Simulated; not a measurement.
# Transmission over the surface Brillouin zone: Tc(0001) / one layer of Ru(0001) / Tc(0001)

Electrons pass Tc(0001) / one layer of Ru(0001) / Tc(0001) along the stacking direction (PBE). Each point is one wave vector in the plane, which is kept on the way through; one spin is counted, at 0.01 eV from the Fermi level. The mesh has 30 × 30 points. All parts share one lattice in the plane, so those that would have another are stretched or squeezed there. The atoms stand where they were built, without relaxation.

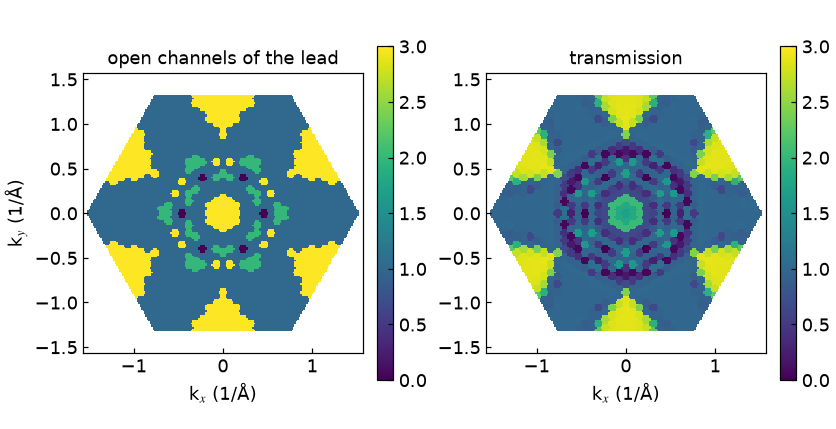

Averaged over the zone the lead offers 1.48 channels a cell and 1.2 pass, 82 %.

Values given without a source come from calculations.

Cost of the run (SCF and transmission, PBE, Tc9Ru, 10 atoms, k-mesh 16×16×2, cutoff 500 eV): 2.2 min of wall time on 4 threads of Intel Xeon Platinum 8488C (Sapphire Rapids), shared host.
